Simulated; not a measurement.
## Run report: BNH₃ClF₂, molecular dynamics (part 2 of 3)

Continued. System: BNH₃ClF₂. Method: UKS B3LYP-D4/def2-SVP. It belongs to a series of runs on one base structure; here: dynamics from the highest image of the converged band.

Geometry of the input (Å):
```
B  -0.3983  0.6366  -0.3167
Cl 1.2278  -0.7027  -1.6568
F  -1.5473  0.4391  -0.9353
F  0.1542  1.8342  -0.2670
H  0.7745  -0.8669  -0.1477
N  0.0076  -0.3636  0.7410
H  -0.7295  -1.0019  1.0429
H  0.5110  0.0251  1.5394
```

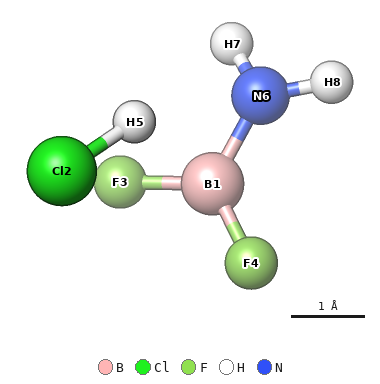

The geometry at step 154 of the log (ball-and-stick view, seen at a tilt; atoms are numbered from 1 in the order of the input).

## Output, continued
```
md step   108: t =    54.00 fs  T =   783.4 K  F+E_penalty+E_count = -20167.14476768 eV  E_kin = 0.607610 eV  conserved = -20166.53715759 eV  (26 SCF iters, 3 dispersion substeps)
md step   109: t =    54.50 fs  T =   793.4 K  F+E_penalty+E_count = -20167.15264146 eV  E_kin = 0.615332 eV  conserved = -20166.53730964 eV  (26 SCF iters, 3 dispersion substeps)
md step   110: t =    55.00 fs  T =   809.0 K  F+E_penalty+E_count = -20167.16499982 eV  E_kin = 0.627467 eV  conserved = -20166.53753331 eV  (26 SCF iters, 3 dispersion substeps)
md step   111: t =    55.50 fs  T =   825.9 K  F+E_penalty+E_count = -20167.17832473 eV  E_kin = 0.640545 eV  conserved = -20166.53777936 eV  (32 SCF iters, 3 dispersion substeps)
md step   112: t =    56.00 fs  T =   839.1 K  F+E_penalty+E_count = -20167.18879959 eV  E_kin = 0.650805 eV  conserved = -20166.53799441 eV  (32 SCF iters, 3 dispersion substeps)
md step   113: t =    56.50 fs  T =   844.6 K  F+E_penalty+E_count = -20167.19318631 eV  E_kin = 0.655059 eV  conserved = -20166.53812689 eV  (32 SCF iters, 3 dispersion substeps)
md step   114: t =    57.00 fs  T =   840.0 K  F+E_penalty+E_count = -20167.18964303 eV  E_kin = 0.651508 eV  conserved = -20166.53813482 eV  (32 SCF iters, 3 dispersion substeps)
md step   115: t =    57.50 fs  T =   825.7 K  F+E_penalty+E_count = -20167.17836962 eV  E_kin = 0.640377 eV  conserved = -20166.53799247 eV  (30 SCF iters, 3 dispersion substeps)
md step   116: t =    58.00 fs  T =   804.9 K  F+E_penalty+E_count = -20167.16194266 eV  E_kin = 0.624233 eV  conserved = -20166.53770960 eV  (32 SCF iters, 3 dispersion substeps)
md step   117: t =    58.50 fs  T =   783.6 K  F+E_penalty+E_count = -20167.14505728 eV  E_kin = 0.607700 eV  conserved = -20166.53735731 eV  (32 SCF iters, 3 dispersion substeps)
md step   118: t =    59.00 fs  T =   768.8 K  F+E_penalty+E_count = -20167.13333751 eV  E_kin = 0.596267 eV  conserved = -20166.53707047 eV  (32 SCF iters, 3 dispersion substeps)
md step   119: t =    59.50 fs  T =   766.2 K  F+E_penalty+E_count = -20167.13125107 eV  E_kin = 0.594259 eV  conserved = -20166.53699224 eV  (26 SCF iters, 3 dispersion substeps)
md step   120: t =    60.00 fs  T =   777.3 K  F+E_penalty+E_count = -20167.13998472 eV  E_kin = 0.602806 eV  conserved = -20166.53717874 eV  (25 SCF iters, 3 dispersion substeps)
md step   121: t =    60.50 fs  T =   798.3 K  F+E_penalty+E_count = -20167.15664478 eV  E_kin = 0.619097 eV  conserved = -20166.53754759 eV  (32 SCF iters, 3 dispersion substeps)
md step   122: t =    61.00 fs  T =   822.1 K  F+E_penalty+E_count = -20167.17549534 eV  E_kin = 0.637567 eV  conserved = -20166.53792803 eV  (32 SCF iters, 3 dispersion substeps)
md step   123: t =    61.50 fs  T =   841.1 K  F+E_penalty+E_count = -20167.19050569 eV  E_kin = 0.652335 eV  conserved = -20166.53817043 eV  (31 SCF iters, 3 dispersion substeps)
md step   124: t =    62.00 fs  T =   850.2 K  F+E_penalty+E_count = -20167.19763376 eV  E_kin = 0.659414 eV  conserved = -20166.53821984 eV  (32 SCF iters, 3 dispersion substeps)
md step   125: t =    62.50 fs  T =   847.9 K  F+E_penalty+E_count = -20167.19574391 eV  E_kin = 0.657631 eV  conserved = -20166.53811242 eV  (32 SCF iters, 3 dispersion substeps)
md step   126: t =    63.00 fs  T =   835.8 K  F+E_penalty+E_count = -20167.18615492 eV  E_kin = 0.648230 eV  conserved = -20166.53792488 eV  (33 SCF iters, 3 dispersion substeps)
md step   127: t =    63.50 fs  T =   817.2 K  F+E_penalty+E_count = -20167.17152872 eV  E_kin = 0.633804 eV  conserved = -20166.53772508 eV  (32 SCF iters, 3 dispersion substeps)
md step   128: t =    64.00 fs  T =   795.9 K  F+E_penalty+E_count = -20167.15483650 eV  E_kin = 0.617287 eV  conserved = -20166.53754949 eV  (32 SCF iters, 3 dispersion substeps)
md step   129: t =    64.50 fs  T =   775.4 K  F+E_penalty+E_count = -20167.13877165 eV  E_kin = 0.601367 eV  conserved = -20166.53740469 eV  (32 SCF iters, 3 dispersion substeps)
md step   130: t =    65.00 fs  T =   758.6 K  F+E_penalty+E_count = -20167.12559596 eV  E_kin = 0.588310 eV  conserved = -20166.53728645 eV  (25 SCF iters, 3 dispersion substeps)
md step   131: t =    65.50 fs  T =   747.8 K  F+E_penalty+E_count = -20167.11715994 eV  E_kin = 0.579961 eV  conserved = -20166.53719876 eV  (26 SCF iters, 3 dispersion substeps)
md step   132: t =    66.00 fs  T =   744.8 K  F+E_penalty+E_count = -20167.11480428 eV  E_kin = 0.577638 eV  conserved = -20166.53716593 eV  (25 SCF iters, 3 dispersion substeps)
md step   133: t =    66.50 fs  T =   750.1 K  F+E_penalty+E_count = -20167.11897862 eV  E_kin = 0.581753 eV  conserved = -20166.53722560 eV  (26 SCF iters, 3 dispersion substeps)
md step   134: t =    67.00 fs  T =   762.4 K  F+E_penalty+E_count = -20167.12868592 eV  E_kin = 0.591281 eV  conserved = -20166.53740504 eV  (32 SCF iters, 3 dispersion substeps)
md step   135: t =    67.50 fs  T =   778.1 K  F+E_penalty+E_count = -20167.14111657 eV  E_kin = 0.603426 eV  conserved = -20166.53769076 eV  (30 SCF iters, 3 dispersion substeps)
md step   136: t =    68.00 fs  T =   791.6 K  F+E_penalty+E_count = -20167.15192002 eV  E_kin = 0.613909 eV  conserved = -20166.53801059 eV  (32 SCF iters, 3 dispersion substeps)
md step   137: t =    68.50 fs  T =   797.0 K  F+E_penalty+E_count = -20167.15635902 eV  E_kin = 0.618114 eV  conserved = -20166.53824518 eV  (32 SCF iters, 3 dispersion substeps)
md step   138: t =    69.00 fs  T =   790.2 K  F+E_penalty+E_count = -20167.15114940 eV  E_kin = 0.612878 eV  conserved = -20166.53827127 eV  (32 SCF iters, 3 dispersion substeps)
md step   139: t =    69.50 fs  T =   771.4 K  F+E_penalty+E_count = -20167.13629825 eV  E_kin = 0.598271 eV  conserved = -20166.53802769 eV  (32 SCF iters, 3 dispersion substeps)
md step   140: t =    70.00 fs  T =   745.7 K  F+E_penalty+E_count = -20167.11593520 eV  E_kin = 0.578360 eV  conserved = -20166.53757497 eV  (32 SCF iters, 3 dispersion substeps)
md step   141: t =    70.50 fs  T =   722.3 K  F+E_penalty+E_count = -20167.09727878 eV  E_kin = 0.560177 eV  conserved = -20166.53710164 eV  (32 SCF iters, 3 dispersion substeps)
md step   142: t =    71.00 fs  T =   710.3 K  F+E_penalty+E_count = -20167.08771927 eV  E_kin = 0.550878 eV  conserved = -20166.53684132 eV  (26 SCF iters, 3 dispersion substeps)
md step   143: t =    71.50 fs  T =   714.8 K  F+E_penalty+E_count = -20167.09129695 eV  E_kin = 0.554365 eV  conserved = -20166.53693244 eV  (25 SCF iters, 3 dispersion substeps)
md step   144: t =    72.00 fs  T =   734.0 K  F+E_penalty+E_count = -20167.10661930 eV  E_kin = 0.569289 eV  conserved = -20166.53733055 eV  (25 SCF iters, 3 dispersion substeps)
md step   145: t =    72.50 fs  T =   760.3 K  F+E_penalty+E_count = -20167.12750605 eV  E_kin = 0.589661 eV  conserved = -20166.53784488 eV  (32 SCF iters, 3 dispersion substeps)
md step   146: t =    73.00 fs  T =   783.4 K  F+E_penalty+E_count = -20167.14583956 eV  E_kin = 0.607576 eV  conserved = -20166.53826309 eV  (32 SCF iters, 3 dispersion substeps)
md step   147: t =    73.50 fs  T =   794.7 K  F+E_penalty+E_count = -20167.15482261 eV  E_kin = 0.616368 eV  conserved = -20166.53845470 eV  (32 SCF iters, 3 dispersion substeps)
md step   148: t =    74.00 fs  T =   790.0 K  F+E_penalty+E_count = -20167.15108510 eV  E_kin = 0.612689 eV  conserved = -20166.53839595 eV  (32 SCF iters, 3 dispersion substeps)
md step   149: t =    74.50 fs  T =   769.8 K  F+E_penalty+E_count = -20167.13518043 eV  E_kin = 0.597041 eV  conserved = -20166.53813961 eV  (33 SCF iters, 3 dispersion substeps)
md step   150: t =    75.00 fs  T =   738.9 K  F+E_penalty+E_count = -20167.11085281 eV  E_kin = 0.573078 eV  conserved = -20166.53777509 eV  (32 SCF iters, 3 dispersion substeps)
md step   151: t =    75.50 fs  T =   704.3 K  F+E_penalty+E_count = -20167.08365936 eV  E_kin = 0.546258 eV  conserved = -20166.53740181 eV  (32 SCF iters, 3 dispersion substeps)
md step   152: t =    76.00 fs  T =   673.4 K  F+E_penalty+E_count = -20167.05939492 eV  E_kin = 0.522287 eV  conserved = -20166.53710836 eV  (26 SCF iters, 3 dispersion substeps)
md step   153: t =    76.50 fs  T =   652.1 K  F+E_penalty+E_count = -20167.04266305 eV  E_kin = 0.505708 eV  conserved = -20166.53695534 eV  (26 SCF iters, 3 dispersion substeps)
md step   154: t =    77.00 fs  T =   643.3 K  F+E_penalty+E_count = -20167.03588998 eV  E_kin = 0.498928 eV  conserved = -20166.53696230 eV  (26 SCF iters, 3 dispersion substeps)
md step   155: t =    77.50 fs  T =   647.1 K  F+E_penalty+E_count = -20167.03898866 eV  E_kin = 0.501880 eV  conserved = -20166.53710861 eV  (26 SCF iters, 3 dispersion substeps)
md step   156: t =    78.00 fs  T =   660.6 K  F+E_penalty+E_count = -20167.04966616 eV  E_kin = 0.512318 eV  conserved = -20166.53734823 eV  (29 SCF iters, 3 dispersion substeps)
md step   157: t =    78.50 fs  T =   678.9 K  F+E_penalty+E_count = -20167.06415458 eV  E_kin = 0.526527 eV  conserved = -20166.53762786 eV  (28 SCF iters, 3 dispersion substeps)
md step   158: t =    79.00 fs  T =   696.5 K  F+E_penalty+E_count = -20167.07808953 eV  E_kin = 0.540194 eV  conserved = -20166.53789514 eV  (32 SCF iters, 3 dispersion substeps)
md step   159: t =    79.50 fs  T =   708.3 K  F+E_penalty+E_count = -20167.08739162 eV  E_kin = 0.549297 eV  conserved = -20166.53809486 eV  (32 SCF iters, 3 dispersion substeps)
md step   160: t =    80.00 fs  T =   710.5 K  F+E_penalty+E_count = -20167.08917185 eV  E_kin = 0.551006 eV  conserved = -20166.53816590 eV  (32 SCF iters, 3 dispersion substeps)
md step   161: t =    80.50 fs  T =   702.2 K  F+E_penalty+E_count = -20167.08267525 eV  E_kin = 0.544620 eV  conserved = -20166.53805478 eV  (32 SCF iters, 3 dispersion substeps)
md step   162: t =    81.00 fs  T =   686.3 K  F+E_penalty+E_count = -20167.07002384 eV  E_kin = 0.532268 eV  conserved = -20166.53775574 eV  (32 SCF iters, 3 dispersion substeps)
md step   163: t =    81.50 fs  T =   669.0 K  F+E_penalty+E_count = -20167.05617004 eV  E_kin = 0.518815 eV  conserved = -20166.53735514 eV  (32 SCF iters, 3 dispersion substeps)
md step   164: t =    82.00 fs  T =   658.2 K  F+E_penalty+E_count = -20167.04746418 eV  E_kin = 0.510436 eV  conserved = -20166.53702822 eV  (26 SCF iters, 3 dispersion substeps)
md step   165: t =    82.50 fs  T =   660.2 K  F+E_penalty+E_count = -20167.04896367 eV  E_kin = 0.512010 eV  conserved = -20166.53695344 eV  (26 SCF iters, 3 dispersion substeps)
md step   166: t =    83.00 fs  T =   676.4 K  F+E_penalty+E_count = -20167.06178296 eV  E_kin = 0.524594 eV  conserved = -20166.53718880 eV  (26 SCF iters, 3 dispersion substeps)
md step   167: t =    83.50 fs  T =   702.3 K  F+E_penalty+E_count = -20167.08226816 eV  E_kin = 0.544650 eV  conserved = -20166.53761846 eV  (26 SCF iters, 3 dispersion substeps)
md step   168: t =    84.00 fs  T =   729.4 K  F+E_penalty+E_count = -20167.10372346 eV  E_kin = 0.565692 eV  conserved = -20166.53803147 eV  (32 SCF iters, 3 dispersion substeps)
md step   169: t =    84.50 fs  T =   749.5 K  F+E_penalty+E_count = -20167.11956353 eV  E_kin = 0.581304 eV  conserved = -20166.53825985 eV  (31 SCF iters, 3 dispersion substeps)
md step   170: t =    85.00 fs  T =   757.7 K  F+E_penalty+E_count = -20167.12589951 eV  E_kin = 0.587641 eV  conserved = -20166.53825835 eV  (32 SCF iters, 3 dispersion substeps)
md step   171: t =    85.50 fs  T =   753.3 K  F+E_penalty+E_count = -20167.12234193 eV  E_kin = 0.584255 eV  conserved = -20166.53808731 eV  (32 SCF iters, 3 dispersion substeps)
md step   172: t =    86.00 fs  T =   739.3 K  F+E_penalty+E_count = -20167.11120243 eV  E_kin = 0.573359 eV  conserved = -20166.53784357 eV  (32 SCF iters, 3 dispersion substeps)
md step   173: t =    86.50 fs  T =   720.1 K  F+E_penalty+E_count = -20167.09607409 eV  E_kin = 0.558472 eV  conserved = -20166.53760249 eV  (32 SCF iters, 3 dispersion substeps)
md step   174: t =    87.00 fs  T =   700.5 K  F+E_penalty+E_count = -20167.08066003 eV  E_kin = 0.543260 eV  conserved = -20166.53740042 eV  (32 SCF iters, 3 dispersion substeps)
md step   175: t =    87.50 fs  T =   684.6 K  F+E_penalty+E_count = -20167.06815824 eV  E_kin = 0.530912 eV  conserved = -20166.53724655 eV  (26 SCF iters, 3 dispersion substeps)
md step   176: t =    88.00 fs  T =   675.5 K  F+E_penalty+E_count = -20167.06104867 eV  E_kin = 0.523903 eV  conserved = -20166.53714524 eV  (29 SCF iters, 3 dispersion substeps)
md step   177: t =    88.50 fs  T =   675.5 K  F+E_penalty+E_count = -20167.06097423 eV  E_kin = 0.523865 eV  conserved = -20166.53710903 eV  (25 SCF iters, 3 dispersion substeps)
md step   178: t =    89.00 fs  T =   685.1 K  F+E_penalty+E_count = -20167.06852431 eV  E_kin = 0.531367 eV  conserved = -20166.53715780 eV  (26 SCF iters, 3 dispersion substeps)
md step   179: t =    89.50 fs  T =   703.5 K  F+E_penalty+E_count = -20167.08292959 eV  E_kin = 0.545622 eV  conserved = -20166.53730779 eV  (26 SCF iters, 3 dispersion substeps)
md step   180: t =    90.00 fs  T =   727.6 K  F+E_penalty+E_count = -20167.10183656 eV  E_kin = 0.564280 eV  conserved = -20166.53755658 eV  (32 SCF iters, 3 dispersion substeps)
md step   181: t =    90.50 fs  T =   752.4 K  F+E_penalty+E_count = -20167.12139881 eV  E_kin = 0.583532 eV  conserved = -20166.53786632 eV  (32 SCF iters, 3 dispersion substeps)
md step   182: t =    91.00 fs  T =   772.0 K  F+E_penalty+E_count = -20167.13691102 eV  E_kin = 0.598753 eV  conserved = -20166.53815839 eV  (32 SCF iters, 3 dispersion substeps)
md step   183: t =    91.50 fs  T =   781.0 K  F+E_penalty+E_count = -20167.14406410 eV  E_kin = 0.605740 eV  conserved = -20166.53832372 eV  (32 SCF iters, 3 dispersion substeps)
md step   184: t =    92.00 fs  T =   776.7 K  F+E_penalty+E_count = -20167.14061887 eV  E_kin = 0.602357 eV  conserved = -20166.53826218 eV  (32 SCF iters, 3 dispersion substeps)
md step   185: t =    92.50 fs  T =   760.6 K  F+E_penalty+E_count = -20167.12786730 eV  E_kin = 0.589920 eV  conserved = -20166.53794725 eV  (32 SCF iters, 3 dispersion substeps)
md step   186: t =    93.00 fs  T =   739.4 K  F+E_penalty+E_count = -20167.11091815 eV  E_kin = 0.573438 eV  conserved = -20166.53748023 eV  (32 SCF iters, 3 dispersion substeps)
md step   187: t =    93.50 fs  T =   722.0 K  F+E_penalty+E_count = -20167.09706135 eV  E_kin = 0.559987 eV  conserved = -20166.53707419 eV  (32 SCF iters, 3 dispersion substeps)
md step   188: t =    94.00 fs  T =   716.4 K  F+E_penalty+E_count = -20167.09252509 eV  E_kin = 0.555583 eV  conserved = -20166.53694230 eV  (25 SCF iters, 3 dispersion substeps)
md step   189: t =    94.50 fs  T =   724.8 K  F+E_penalty+E_count = -20167.09929797 eV  E_kin = 0.562140 eV  conserved = -20166.53715788 eV  (26 SCF iters, 3 dispersion substeps)
md step   190: t =    95.00 fs  T =   743.2 K  F+E_penalty+E_count = -20167.11403715 eV  E_kin = 0.576431 eV  conserved = -20166.53760588 eV  (31 SCF iters, 3 dispersion substeps)
md step   191: t =    95.50 fs  T =   762.9 K  F+E_penalty+E_count = -20167.12976014 eV  E_kin = 0.591692 eV  conserved = -20166.53806860 eV  (31 SCF iters, 3 dispersion substeps)
md step   192: t =    96.00 fs  T =   774.6 K  F+E_penalty+E_count = -20167.13912049 eV  E_kin = 0.600763 eV  conserved = -20166.53835782 eV  (32 SCF iters, 3 dispersion substeps)
md step   193: t =    96.50 fs  T =   772.3 K  F+E_penalty+E_count = -20167.13732735 eV  E_kin = 0.598934 eV  conserved = -20166.53839330 eV  (32 SCF iters, 3 dispersion substeps)
md step   194: t =    97.00 fs  T =   754.7 K  F+E_penalty+E_count = -20167.12348994 eV  E_kin = 0.585289 eV  conserved = -20166.53820055 eV  (32 SCF iters, 3 dispersion substeps)
md step   195: t =    97.50 fs  T =   725.2 K  F+E_penalty+E_count = -20167.10033502 eV  E_kin = 0.562469 eV  conserved = -20166.53786616 eV  (32 SCF iters, 3 dispersion substeps)
md step   196: t =    98.00 fs  T =   690.4 K  F+E_penalty+E_count = -20167.07292124 eV  E_kin = 0.535429 eV  conserved = -20166.53749227 eV  (30 SCF iters, 3 dispersion substeps)
md step   197: t =    98.50 fs  T =   657.4 K  F+E_penalty+E_count = -20167.04704265 eV  E_kin = 0.509874 eV  conserved = -20166.53716827 eV  (26 SCF iters, 3 dispersion substeps)
md step   198: t =    99.00 fs  T =   632.9 K  F+E_penalty+E_count = -20167.02779077 eV  E_kin = 0.490834 eV  conserved = -20166.53695714 eV  (26 SCF iters, 3 dispersion substeps)
md step   199: t =    99.50 fs  T =   621.0 K  F+E_penalty+E_count = -20167.01851127 eV  E_kin = 0.481618 eV  conserved = -20166.53689295 eV  (25 SCF iters, 3 dispersion substeps)
these checks for a lower state are left out or cut short: starts, cluster_reference, orbital_swaps, neighbouring_geometries, increment
935 factors; integrals over basis functions are off by at most 1.2e-3 eV
mean field -20166.85706699 eV, -741.1183276253 hartree, gradient 2.1e-5 eV, S^2 0.000000; 0 other end points of the search recorded, 0 dependent functions left out
the calculation of the forces begins
reference -20166.85730266 eV, -741.1183362858 hartree; 25, 25 occupied and 64, 64 virtual orbitals, 935 factors
935 factors; integrals over basis functions are off by at most 1.2e-3 eV
mean field evaluation 1536: about -20166.8561 eV, gradient 5.0e-1 eV
mean field -20166.85706699 eV, -741.1183276253 hartree, gradient 2.1e-5 eV, S^2 0.000000; 1 other end points of the search recorded, 0 dependent functions left out
the calculation of the forces begins
reference -20166.85730266 eV, -741.1183362858 hartree; 25, 25 occupied and 64, 64 virtual orbitals, 935 factors
md step   200: t =   100.00 fs  T =   623.1 K  F+E_penalty+E_count = -20167.02022843 eV  E_kin = 0.483247 eV  conserved = -20166.53698162 eV  (30 SCF iters, 3 dispersion substeps)
```

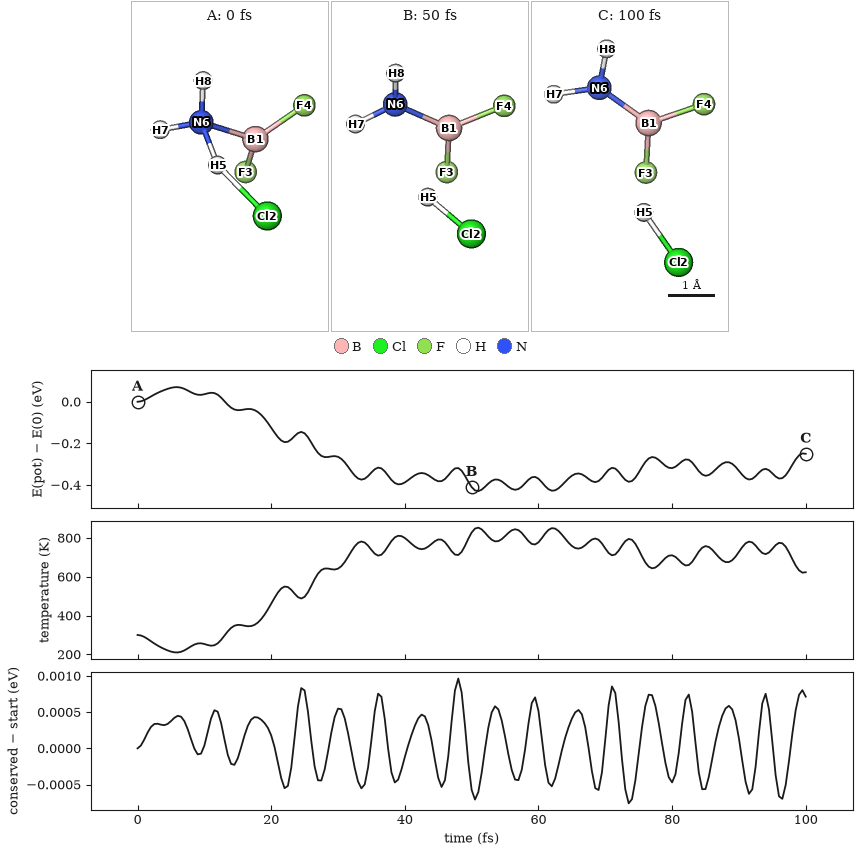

Frames of the molecular dynamics (ball-and-stick, seen at a tilt) above the curves, on which the letters mark them. The trajectory kept here has 201 frames over 100 fs. The temperature starts at 300 K, ranges from 210 to 853 K and averages 750 K over the second half. The potential energy ends 0.250 eV below its first value. The conserved quantity stays within 0.0017 eV. After an unweighted best fit of the last frame on the first, the root-mean-square displacement is 0.86 Å, and H5 has moved furthest (1.52 Å).

```
Total energy: -20167.02046410 eV, -741.1243323582 hartree
Atom 0 at    -0.712215     0.793819     0.221426 Å, force    -0.296296     0.954999    -0.824815 eV/Å
Atom 1 at     1.653319    -1.014652    -2.356304 Å, force    -0.131459    -0.052441     1.839636 eV/Å
Atom 2 at    -1.464669     0.374367    -0.785861 Å, force    -0.001720    -0.334796    -0.138974 eV/Å
Atom 3 at     0.035392     1.886008    -0.002785 Å, force     0.012003    -0.269293     0.025122 eV/Å
Atom 4 at     1.589112    -1.078485    -1.002195 Å, force     0.101720     0.074064    -1.773572 eV/Å
Atom 5 at    -0.755589     0.259419     1.488455 Å, force     0.669182    -0.611586     1.991897 eV/Å
Atom 6 at    -1.168752    -0.591690     1.872505 Å, force    -0.159064     0.311564    -0.709643 eV/Å
Atom 7 at    -0.176798     0.698333     2.212182 Å, force    -0.194365    -0.072511    -0.409650 eV/Å
Dipole moment:     0.029463    -0.306406     0.809541 e Å
```

Timing: the B3LYP-D4/def2-SVP dynamics run behind this (8 atoms in its input) took 6.7 min of wall time on 2 threads of Intel Xeon Platinum 8488C (Sapphire Rapids), with a peak memory of 0.27 GiB. Launch command: `dft run input.yaml --threads 2 --pin off --max-ram 3072MiB --backend cpu --events-out ev --progress --plain --runs-dir out`. The host was shared with other jobs. The program was a development build.
